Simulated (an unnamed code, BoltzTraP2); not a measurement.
**Band extrema and thermoelectric coefficients of GeF2 (invented, rutile type)**

Aim: where do the bands of GeF2 (invented, rutile type) have their extrema, how heavy are electrons and holes, and what Seebeck coefficient follows?

Program: the unnamed code. Level of theory: DFT PBEsol, scalar-relativistic, plane waves, PAW. Results are calculated unless marked as measured.

## (1) Set-up

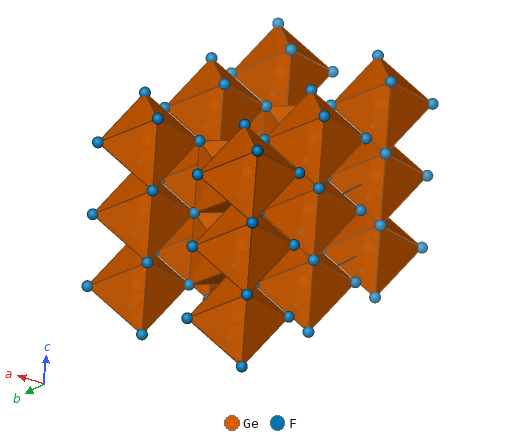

Start, viewed from a free direction; germanium orange, fluorine blue. 1×2×2 cells are drawn. Some periodic images of atoms are drawn too.

Coordinates:

```cif
data_structure
_symmetry_space_group_name_H-M 'P4_2/mnm'
_symmetry_Int_Tables_number 136
_cell_length_a 4.7792
_cell_length_b 4.7792
_cell_length_c 3.1065
_cell_angle_alpha 90.000
_cell_angle_beta 90.000
_cell_angle_gamma 90.000
_cell_volume 70.95
loop_
_atom_site_label
_atom_site_type_symbol
_atom_site_symmetry_multiplicity
_atom_site_Wyckoff_symbol
_atom_site_fract_x
_atom_site_fract_y
_atom_site_fract_z
_atom_site_occupancy
Ge1 Ge 2 a 0.00000 0.00000 0.00000 1
F1 F 4 f 0.30500 0.30500 0.00000 1
```

## (2) A first look on a coarse mesh

A coarse mesh with broad smearing shows cheaply whether there is a gap and how far the cell is from rest. The later settings follow from it.

Input file input.yaml:

```yaml
crystal:
  lattice:
    - [4.7792, 0.0, 0.0]
    - [0.0, 4.7792, 0.0]
    - [0.0, 0.0, 3.10648]
  atoms:
    - { symbol: Ge, position: [0.0, 0.0, 0.0] }
    - { symbol: Ge, position: [0.5, 0.5, 0.5] }
    - { symbol: F, position: [0.305, 0.305, 0.0] }
    - { symbol: F, position: [0.695, 0.695, 0.0] }
    - { symbol: F, position: [0.805, 0.195, 0.5] }
    - { symbol: F, position: [0.195, 0.805, 0.5] }
kpoints:
  mp_grid: { grid: [4, 4, 6] }
hamiltonian:
  xc: pbesol
scf:
  occupations: { method: gaussian, width: 0.1 }
output:
  forces: true
  stress: true
  eigenvalues: true
```

The run is started by

```
$ dft run input.yaml --threads 4 --pin off --max-ram 9216MiB --backend cpu --events-out ev --progress --plain --runs-dir out
```

Numbers of over 12 decimals in the logs are rounded to 6 here.

Log:

```text
Engine: dft, x86_64-unknown-linux-gnu
Pseudopotentials: kind: paw
Pseudopotential: Ge, paw, valence charge 14, recommended cutoff 420 eV (normal), Ge.paw
Pseudopotential: F, paw, valence charge 7, recommended cutoff 420 eV (normal), F.paw
Functional definition: PBEsol
  exchange = pbesol_x
  correlation = pbesol_c
Crystal: 6 atoms, lattice volume = 70.954 Å³
Basis set: ecut = 420 eV, 1395 PW (Γ), exchange–correlation on 64×64×48 points (8 copies of the dense FFT grid, shifted against one another)
Bands: 34, of which v1, the nominal top of the filled ones, is band 28 counted from 1 (27 counted from 0)
Symmetry: 16 space group operations
Space group: P42/mnm (ITA 136), of the structure as read, at distance tolerance 4.1e-5 Å
k-points: 24 of 96
Non-local potential: Ge, projectors of the file, l = 0: 2, l = 1: 2, l = 2: 3, l = 3: 1
Non-local potential: F, projectors of the file, l = 0: 2, l = 1: 2, l = 2: 1
PAW form: soft (Blöchl's): semilocal exchange-correlation on the pseudo side does not see the compensation charge
PAW frozen core: Ge, regenerated for the run's functional, and the local potential with it (the file was generated under x = pbe(κ = 0.804, μ = 0.219515), c = pbe(β = 0.066725))
PAW frozen core: F, regenerated for the run's functional, and the local potential with it (the file was generated under x = pbe(κ = 0.804, μ = 0.219515), c = pbe(β = 0.066725))
PAW one-centre angular grid: Ge, 590 points (default); XC on 64 Gauss nodes
PAW one-centre angular grid: F, 110 points (default); XC on 64 Gauss nodes
Initial density: superposition of atomic densities (neutral atoms: chi_scale 0, normalization atom), corrected by the library's trained network
Initial wavefunctions: pseudopotential atomic-orbital guess
Functional: x = pbesol(κ = 0.804, μ = 0.123457), c = pbesol(β = 0.046)
SCF iter   1: F=—  HF=-11706.838338 eV  |F-HF|=—  |Δ(HF+E_count)|=         —  Δρ=1.55e-2  dr2=1.05e-1  ethr=1.77e-3  ⟨swp⟩=5.2  Hψ=2966  notcnv=0
preconditioner: auto → Resta (q_TF=auto, 2.623 Å⁻¹)  ε∞=3.4  [insulator: Δε(μ)=1.691 eV  Ē_g=21.150 eV  σ=0.100 eV  W_gap=1.00  n_scr=18 (ndim 8)  ℏωp=33.0 eV  f_vac=0.117  D(μ)=0.00/eV (n_scr^D=0)  ε∞_Penn≈3.4]
SCF iter   2: F=—  HF=-11706.808294 eV  |F-HF|=—  |Δ(HF+E_count)|=   3.00e-2  Δρ=3.37e-3  dr2=2.18e-3  ethr=1.87e-4  ⟨swp⟩=2.1  Hψ=1437  notcnv=0  defer=41
SCF iter   3: F=—  HF=-11706.808227 eV  |F-HF|=—  |Δ(HF+E_count)|=   6.68e-5  Δρ=1.48e-3  dr2=5.71e-4  ethr=3.90e-6  ⟨swp⟩=2.3  Hψ=1225  notcnv=0  defer=17
automatic band count: iteration 3 solves 33 bands in place of 34: the levels show a gap, and the empty bands left out lie too high to hold charge; the band table lists the bands solved (type scf.n_extra_bands for more)
SCF iter   4: F=—  HF=-11706.808383 eV  |F-HF|=—  |Δ(HF+E_count)|=   1.56e-4  Δρ=3.02e-4  dr2=3.56e-5  ethr=1.02e-6  ⟨swp⟩=2.1  Hψ=1147  notcnv=0  defer=17
SCF iter   5: F=—  HF=-11706.808416 eV  |F-HF|=—  |Δ(HF+E_count)|=   3.30e-5  Δρ=8.81e-5  dr2=4.73e-6  ethr=6.35e-8  ⟨swp⟩=2.0  Hψ=1442  notcnv=0  defer=17
SCF iter   6: F=-11706.808422 eV  HF=-11706.808422 eV  |F-HF|=1.13e-7  |Δ(HF+E_count)|=   5.74e-6  Δρ=1.26e-5  dr2=9.74e-8  ethr=1.79e-10  ⟨swp⟩=6.4  Hψ=3784  notcnv=0
SCF 1 converged in 6 iterations: F = -11706.808422 eV  dr2 = 9.74e-8
  greatest PAW one-centre occupation: 0.999 electrons in one spin orbital (limit 2), on the Ge atom at site 0 (counted from 0), in its partial waves of l = 2
SCF converged after 6 iterations
Free energy (F): -11706.808422 eV
Harris-Foulkes:  -11706.808422 eV  (|F-HF|=1.13e-7)
Internal energy: -11706.808422 eV  (E = F + TS)
E sigma→0 (E₀):  -11706.808422 eV
Fermi energy:    10.408737 eV
--- Per-component energies (eV) ---
  E_band       = -384.679993
  E_kinetic    = 1060.954782
  E_local      = -6856.583942  (includes V_loc(G=0)·N_el)
  E_nonlocal   = 1124.193454
  E_hartree    = 2843.031542
  E_xc         = -470.122848
  E_vxc        = -541.852377  (∫ρ·V_xc dr)
  E_paw        = -4715.844224  (= ΣΔE_a)
  E_vpaw       = -857.458237  (= ΣTr[D̂ρ^β])
  E_aug_tail   = 0.008454  (compensation charges beyond the density's cutoff)
  E_ewald      = -4694.451284
  E_core_change = 2.005643  (= ΣΔE_core)
  E_smearing   = -0.000000  (= −TS)
  E_closure    = 0.000000  (closes the sum)
  Σ components = -11706.808422   (vs F -11706.808422, Δ=0.00e0)
--- Forces (eV/Å), atoms counted from 1 ---
  atom   1  Ge     0.00000000    -0.00000000     0.00000000
  atom   2  Ge     0.00000000     0.00000000     0.00000000
  atom   3  F     -0.73965707    -0.73965707     0.00000000
  atom   4  F      0.73965707     0.73965707     0.00000000
  atom   5  F     -0.73965707     0.73965707     0.00000000
  atom   6  F      0.73965707    -0.73965707     0.00000000
  max |Σ_I F_I| component: 1.11e-16 eV/Å
--- Stress (GPa, compression-positive) ---
       35.510967       0.000000       0.000000
        0.000000      35.510967       0.000000
        0.000000       0.000000      49.485575
  P = ⅓ Tr σ = 40.1692 GPa (401.692 kbar)
--- Band table (eV; the first three rows and the last of 24) ---
  k-point 0: bands = [... 24 lower, 3.1442, 3.5712, 3.8228, 9.3375, 11.2985, 11.2985, 15.3489, 15.5261, ... 1 higher]
  k-point 1: bands = [... 24 lower, 3.1022, 3.4536, 5.3576, 9.5189, 12.1094, 12.1094, 14.1893, 15.5375, ... 1 higher]
  k-point 2: bands = [... 24 lower, 2.9027, 3.1029, 7.2050, 9.4462, 13.3732, 13.7195, 13.7195, 14.7952, ... 1 higher]
  k-point 23: bands = [... 24 lower, 3.0140, 3.0140, 7.8066, 7.8066, 13.6648, 13.6648, 14.2943, 14.2943, ... 1 higher]
```

Run time: 0.53 s. Hardware: 4 threads of Intel Xeon 6975P-C (Granite Rapids), shared host; peak memory 0.41 GiB; 1.6 s of CPU time.

A gap read on the k-mesh alone can miss the band edges.

Numbers from this step:

```
free energy                         : -11706.8084 eV
pressure                            : 40.17 GPa
energy per atom                     : -1951.1347 eV
volume per atom                     : 11.83 Å³
VBM k                               : 0, 0, 0.1667
CBM k                               : 0, 0, 0
gap on the ground-state mesh        : 1.780 eV
direct gap on the ground-state mesh : 1.961 eV
```

Force by atom:

| atom | x (eV/Å) | y (eV/Å) | z (eV/Å) | size |
| --- | --- | --- | --- | --- |
| Ge1 | 0.00 | 0.00 | 0.00 | 0.00 |
| Ge2 | 0.00 | 0.00 | 0.00 | 0.00 |
| F3 | -0.74 | -0.74 | 0.00 | 1.05 |
| F4 | 0.74 | 0.74 | 0.00 | 1.05 |
| F5 | -0.74 | 0.74 | 0.00 | 1.05 |
| F6 | 0.74 | -0.74 | 0.00 | 1.05 |

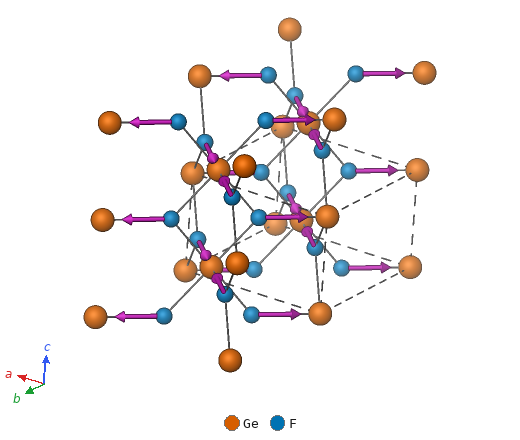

Force as arrows, the longest 1.05 eV/Å. 1×2×2 cells are drawn. Some periodic images of atoms are drawn too.

The cell starts compressed (40.2 GPa), and the mesh shows a gap of 1.78 eV.

## (3) Rough relaxation

The start is far from rest, so a rough relaxation on the coarse mesh comes first.

Changes to input.yaml since step 2:

```diff
@@ -22 +22,6 @@
   eigenvalues: true
+relax:
+  adjacent_minimum: "off"
+  f_tol: 0.05
+  max_steps: 80
+  cell: { stress_tol: 0.5 }
```

Log:

```text
[...]
Crystal: 6 atoms, lattice volume = 70.954 Å³
Basis set: ecut = 420 eV, 1395 PW (Γ), exchange–correlation on 64×64×48 points (8 copies of the dense FFT grid, shifted against one another)
Bands: 34, of which v1, the nominal top of the filled ones, is band 28 counted from 1 (27 counted from 0)
Symmetry: 16 space group operations
[...]
k-points: 24 of 96
[...]
SCF iter   1: F=—  HF=-11706.838338 eV  |F-HF|=—  |Δ(HF+E_count)|=         —  Δρ=1.55e-2  dr2=1.05e-1  ethr=1.77e-3  ⟨swp⟩=5.2  Hψ=2966  notcnv=0
[...]
SCF iter   6: F=-11706.808422 eV  HF=-11706.808422 eV  |F-HF|=1.13e-7  |Δ(HF+E_count)|=   5.74e-6  Δρ=1.26e-5  dr2=9.75e-8  ethr=1.79e-10  ⟨swp⟩=7.2  Hψ=3849  notcnv=0
SCF 1 converged in 6 iterations: F = -11706.808422 eV  dr2 = 9.75e-8
[...]
relax step   1: F+E_penalty+E_count = -11706.80842208 eV  Δ(F+E_penalty+E_count) = +0.000e0 eV  max|allowed force component| = 7.397e-1 eV/Å  Δτ_max = 0.0000 Å  P = +40.169 GPa  Ω = 70.954 Å³  (6 SCF iters, dr2 threshold 1.00e-7 eV, accepted)
Crystal: 6 atoms, lattice volume = 80.675 Å³
Basis set: ecut = 420 eV, 1575 PW (Γ), exchange–correlation on 64×64×48 points (8 copies of the dense FFT grid, shifted against one another)
[...]
iter 1 solved again at ethr=3.27e-4 eV; its pass at ethr=3.10e-3 eV (dr2=1.83e-1 eV) is discarded
[...]
SCF iter   7: F=-11708.392788 eV  HF=-11708.392788 eV  |F-HF|=3.30e-7  |Δ(HF+E_count)|=   1.43e-5  Δρ=1.44e-5  dr2=1.61e-7  ethr=1.07e-9  ⟨swp⟩=6.0  Hψ=3945  notcnv=0
SCF 2 converged in 7 iterations: F = -11708.392788 eV  dr2 = 1.61e-7
[...]
relax step   2: F+E_penalty+E_count = -11708.39278820 eV  Δ(F+E_penalty+E_count) = -1.584e0 eV  max|allowed force component| = 3.256e-1 eV/Å  Δτ_max = 0.0070 Å  P = +14.128 GPa  Ω = 80.675 Å³  energy of the carried Pulay correction = -4.037e-2 eV  (7 SCF iters, dr2 threshold 6.00e-7 eV, accepted)
Crystal: 6 atoms, lattice volume = 87.068 Å³
Basis set: ecut = 420 eV, 1683 PW (Γ), exchange–correlation on 64×64×48 points (8 copies of the dense FFT grid, shifted against one another)
[...]
SCF iter   7: F=-11708.704649 eV  HF=-11708.704649 eV  |F-HF|=8.10e-8  |Δ(HF+E_count)|=   4.88e-6  Δρ=6.43e-6  dr2=3.95e-8  ethr=1.07e-9  ⟨swp⟩=5.2  Hψ=3197  notcnv=0
SCF 3 converged in 7 iterations: F = -11708.704649 eV  dr2 = 3.95e-8
relax step   3: F+E_penalty+E_count = -11708.70464861 eV  Δ(F+E_penalty+E_count) = -3.119e-1 eV  max|allowed force component| = 1.373e-1 eV/Å  Δτ_max = 0.0063 Å  P = +2.183 GPa  Ω = 87.068 Å³  energy of the carried Pulay correction = -6.424e-2 eV  (7 SCF iters, dr2 threshold 6.00e-7 eV, accepted)
[...]
relax step   4: F+E_penalty+E_count = -11708.71477782 eV  Δ(F+E_penalty+E_count) = -1.013e-2 eV  max|allowed force component| = 8.467e-2 eV/Å  Δτ_max = 0.0049 Å  P = +0.015 GPa  Ω = 88.337 Å³  energy of the carried Pulay correction = -6.875e-2 eV  (6 SCF iters, dr2 threshold 6.00e-7 eV, accepted)
[...]
relax step   5: F+E_penalty+E_count = -11708.72037059 eV  Δ(F+E_penalty+E_count) = -5.593e-3 eV  max|allowed force component| = 1.787e-2 eV/Å  Δτ_max = 0.0206 Å  P = +0.231 GPa  Ω = 88.030 Å³  energy of the carried Pulay correction = -6.767e-2 eV  (5 SCF iters, dr2 threshold 6.00e-7 eV, accepted)
[...]
relax step   6: F+E_penalty+E_count = -11708.99720615 eV  Δ(F+E_penalty+E_count) = -2.768e-1 eV  max|allowed force component| = 2.348e-2 eV/Å  Δτ_max = 0.0000 Å  P = +4.967 GPa  Ω = 88.030 Å³  stress off target by 5.55e0 GPa  SCF on the basis re-selected at this cell (its energy is not comparable with the rows above)  (7 SCF iters)
[...]
relax step   7: F+E_penalty+E_count = -11709.05361023 eV  Δ(F+E_penalty+E_count) = -5.640e-2 eV  max|allowed force component| = 2.198e-3 eV/Å  Δτ_max = 0.0204 Å  P = +0.873 GPa  Ω = 91.988 Å³  energy of the carried Pulay correction = -1.777e-2 eV  (7 SCF iters, dr2 threshold 6.00e-7 eV, accepted)
[...]
relax step   8: F+E_penalty+E_count = -11709.05084228 eV  Δ(F+E_penalty+E_count) = +2.768e-3 eV  max|allowed force component| = 6.597e-4 eV/Å  Δτ_max = 0.0008 Å  P = +0.021 GPa  Ω = 92.949 Å³  energy of the carried Pulay correction = -2.321e-2 eV  (5 SCF iters, dr2 threshold 6.00e-7 eV, accepted)
[...]
SCF iter   7: F=-11709.076438 eV  HF=-11709.076438 eV  |F-HF|=2.98e-10  |Δ(HF+E_count)|=   4.36e-8  Δρ=4.41e-7  dr2=9.22e-11  ethr=1.07e-11  ⟨swp⟩=2.2  Hψ=2825  notcnv=0
SCF 9 converged in 7 iterations: F = -11709.076438 eV  dr2 = 9.22e-11
relax step   9: F+E_penalty+E_count = -11709.07643772 eV  Δ(F+E_penalty+E_count) = -2.560e-2 eV  max|allowed force component| = 1.944e-4 eV/Å  Δτ_max = 0.0000 Å  P = +0.153 GPa  Ω = 92.949 Å³  stress off target by 1.89e-1 GPa  SCF on the basis re-selected at this cell (its energy is not comparable with the rows above)  (7 SCF iters)
[...]
SCF converged after 7 iterations
Free energy (F): -11709.076438 eV
[...]
Internal energy: -11709.076438 eV  (E = F + TS)
E sigma→0 (E₀):  -11709.076438 eV
Fermi energy:    5.694910 eV
[...]
--- Forces (eV/Å), atoms counted from 1 ---
  atom   1  Ge    -0.00000000    -0.00000000     0.00000000
  atom   2  Ge    -0.00000000     0.00000000     0.00000000
  atom   3  F      0.00019441     0.00019441     0.00000000
  atom   4  F     -0.00019441    -0.00019441     0.00000000
  atom   5  F      0.00019441    -0.00019441     0.00000000
  atom   6  F     -0.00019441     0.00019441     0.00000000
  max |Σ_I F_I| component: 0.00e0 eV/Å
--- Stress (GPa, compression-positive) ---
        0.134789       0.000000       0.000000
        0.000000       0.134789       0.000000
        0.000000       0.000000       0.188971
  P = ⅓ Tr σ = 0.1528 GPa (1.528 kbar)
--- Band table (eV; the first three rows and the last of 24) ---
  k-point 0: bands = [... 24 lower, 0.7691, 0.7691, 1.0696, 4.2164, 7.0856, 7.0856, 9.8859, 10.5073, ... 2 higher]
  k-point 1: bands = [... 24 lower, 0.7324, 0.9919, 1.2627, 4.3042, 7.6633, 7.6633, 9.2562, 10.4923, ... 2 higher]
  k-point 2: bands = [... 24 lower, 0.6112, 0.7643, 2.5692, 4.2184, 8.6347, 8.8695, 8.8695, 9.5712, ... 2 higher]
  k-point 23: bands = [... 24 lower, 0.7173, 0.7173, 3.0037, 3.0037, 9.0689, 9.0689, 9.3390, 9.3390, ... 2 higher]
--- Relaxed structure (7 steps of the walk, 7 accepted, 2 SCFs on fresh bases) ---
  F+E_penalty+E_count = -11709.07643772 eV   max|allowed force component| = 1.944e-4 eV/Å   (the final SCF, on the basis selected at the relaxed cell)
  cell:  # Å, volume = 92.9491 Å³
    - [5.161423, 0, 0.0]
    - [0, 5.161423, 0.0]
    - [0.0, 0.0, 3.489042]
  atoms:
    - { symbol: Ge, position: [0, 0, 0.0] }
    - { symbol: Ge, position: [0.500000, 0.500000, 0.500000] }
    - { symbol: F, position: [0.302387, 0.302387, 0.0] }
    - { symbol: F, position: [0.697613, 0.697613, 0.0] }
    - { symbol: F, position: [0.802387, 0.197613, 0.500000] }
    - { symbol: F, position: [0.197613, 0.802387, 0.500000] }
```

Wall time 5.8 s (4 threads); peak memory 0.47 GiB; 20 s of CPU time.

Step by step:

| step | energy less that of the first step (eV) | largest force component (eV/Å) | pressure (GPa) | volume (Å³) |
| --- | --- | --- | --- | --- |
| 1 | 0.0000 | 0.7397 | 40.17 | 70.95 |
| 2 | -1.5844 | 0.3256 | 14.13 | 80.67 |
| 3 | -1.8962 | 0.1373 | 2.18 | 87.07 |
| 4 | -1.9064 | 0.0847 | 0.02 | 88.34 |
| 5 | -1.9119 | 0.0179 | 0.23 | 88.03 |
| 6* | -2.1888 | 0.0235 | 4.97 | 88.03 |
| 7 | -2.2452 | 0.0022 | 0.87 | 91.99 |
| 8 | -2.2424 | 0.0007 | 0.02 | 92.95 |
| 9* | -2.2680 | 0.0002 | 0.15 | 92.95 |

Relaxation steps marked * repeat the geometry before them on a plane-wave basis chosen anew for their cell, so energy and pressure can jump there.

The run keeps the 16 symmetry operations that it works with, so distortions that break them were not tested.

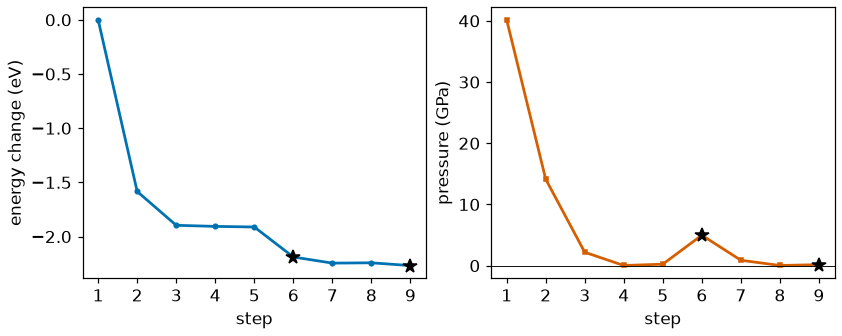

Energy and pressure along the relaxation. Stars mark steps on a basis chosen anew.

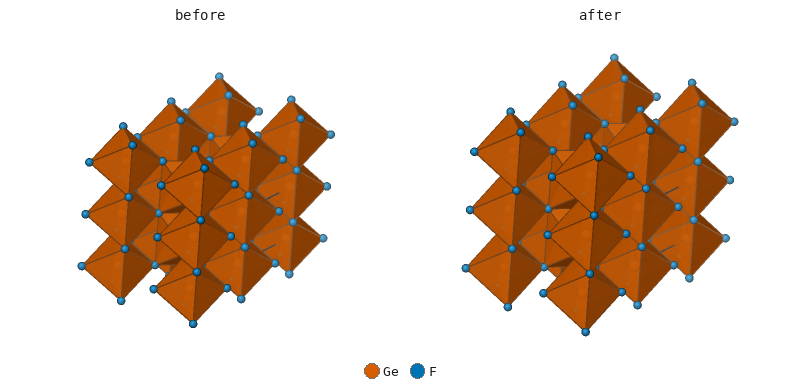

Before and after, at one scale.

| cell as run | before | after | change |
| --- | --- | --- | --- |
| a (Å) | 4.779 | 5.161 | +8.0 % |
| b (Å) | 4.779 | 5.161 | +8.0 % |
| c (Å) | 3.106 | 3.489 | +12.3 % |
| volume (Å³/atom) | 11.83 | 15.49 | +31.0 % |

The atoms that moved most (Å, as changes of fractional coordinates times the final cell):

| atom | dx | dy | dz | length |
| --- | --- | --- | --- | --- |
| F3 | -0.013 | -0.013 | 0.000 | 0.019 |
| F5 | -0.013 | 0.013 | 0.000 | 0.019 |
| F6 | 0.013 | -0.013 | 0.000 | 0.019 |
| F4 | 0.013 | 0.013 | 0.000 | 0.019 |

This step gave:

| Property | Result |
| --- | --- |
| free energy | -11709.0764 eV |
| pressure | 0.1528 GPa |
| energy per atom | -1951.5127 eV |
| volume per atom | 15.49 Å³ |
| gap on the ground-state mesh | 2.781 eV |
| direct gap on the ground-state mesh | 2.869 eV |

The relaxation ends with a largest force component of 1.9e-4 eV/Å and a pressure of 0.15 GPa.

## (4) Relaxing the structure

Gaps and masses hang on the geometry, which is therefore relaxed at this level first.

Input file input.yaml:

```yaml
crystal:
  lattice:
    - [5.1614230503, 0.0, 0.0]
    - [0.0, 5.1614230503, 0.0]
    - [0.0, 0.0, 3.4890419255]
  atoms:
    - { symbol: Ge, position: [0.0, 0.0, 0.0] }
    - { symbol: Ge, position: [0.5, 0.5, 0.5] }
    - { symbol: F, position: [0.3023873254, 0.3023873254, 0.0] }
    - { symbol: F, position: [0.6976126746, 0.6976126746, 0.0] }
    - { symbol: F, position: [0.8023873254, 0.1976126746, 0.5] }
    - { symbol: F, position: [0.1976126746, 0.8023873254, 0.5] }
kpoints:
  mp_grid: { grid: [6, 6, 8] }
hamiltonian:
  xc: pbesol
scf:
  occupations: { method: gaussian, width: 0.02 }
output:
  forces: true
  stress: true
  eigenvalues: true
relax:
  adjacent_minimum: "off"
  f_tol: 0.005
  max_steps: 80
  cell: { stress_tol: 0.05 }
```

Log:

```text
[...]
Crystal: 6 atoms, lattice volume = 92.949 Å³
Basis set: ecut = 420 eV, 1835 PW (Γ), exchange–correlation on 72×72×48 points (8 copies of the dense FFT grid, shifted against one another)
Bands: 34, of which v1, the nominal top of the filled ones, is band 28 counted from 1 (27 counted from 0)
Symmetry: 16 space group operations
[...]
k-points: 50 of 288
[...]
cell:  # Å, volume = 93.0927 Å³
    - [5.163289, 0, 0]
    - [0, 5.163289, 0]
    - [0, 0, 3.491905]
  atoms:
    - { symbol: Ge, position: [0, 0, 0] }
    - { symbol: Ge, position: [0.5, 0.5, 0.500000] }
    - { symbol: F, position: [0.302434, 0.302434, 0] }
    - { symbol: F, position: [0.697566, 0.697566, 0] }
    - { symbol: F, position: [0.802434, 0.197566, 0.500000] }
    - { symbol: F, position: [0.197566, 0.802434, 0.500000] }
[key lines of the parts left out:]
SCF converged after 6 iterations
Free energy (F): -11709.076560 eV
Fermi energy:    5.676870 eV
P = ⅓ Tr σ = 0.0281 GPa (0.281 kbar)
```

It took 3.9 s on 4 threads; peak memory 0.52 GiB; 14 s of CPU time.

Little changed from the start: no atom moved by 0.005 Å and no cell edge by 0.1 %.

Numbers from this step:

```yaml
free_energy: -11709.0766 eV
pressure: 0.02805 GPa
energy_per_atom: -1951.5128 eV
volume_per_atom: 15.52 Å³
vbm_k: 0, 0, 0.25
gap_on_the_ground_state_mesh: 2.775 eV
direct_gap_on_the_ground_state_mesh: 2.875 eV
```

(Continued in part 2 of 3.)

[Launcher and loader lines and one remark on files are left out of these logs.]

[Logs are printed without paths, hosts, clocks, repeated set-up lines and the standing remarks that a program may print on its own settings, such as how far it seeks lower states.]

[Hosts, paths, dates, database ids (printed as entryN), source tags and the programs' standing remarks are cut or masked in the printed files.]
